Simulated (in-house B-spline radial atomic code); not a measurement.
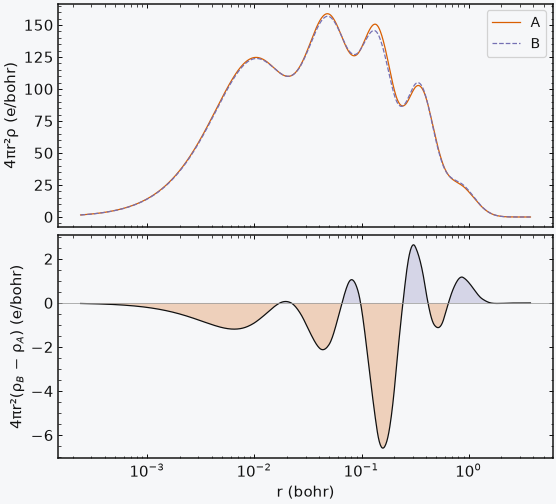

The Po⁹⁺ ion was computed in two configurations: [Ne] 3s1 3p6 3d10 4s2 4p6 4d10 4f14 5s2 5p6 5d8 (open shells shared over both j by 2j + 1); [Xe] 4f14 5d7 (open shells shared over both j by 2j + 1). The calculation used an in-house B-spline radial code at this level: Dirac-Hartree-Fock, average of configuration, Fermi nucleus, basis-set limit.

The plot shows both radial densities and the radial density of run B less that of run A; on the logarithmic r axis, areas aren't charges.

### Assign A and B and describe the change of the density.

A is [Xe] 4f14 5d7 (open shells shared over both j by 2j + 1); B is [Ne] 3s1 3p6 3d10 4s2 4p6 4d10 4f14 5s2 5p6 5d8 (open shells shared over both j by 2j + 1). B holds 0.82 electrons more than A where the difference is positive (most at r = 0.30 bohr) and 0.82 electrons fewer where it is negative (most at r = 0.16 bohr), with no net change. The energy of B less that of A is 4155 eV.

Cost: two timed runs behind this took 1.9 s of wall time each, on one thread (processor not recorded).
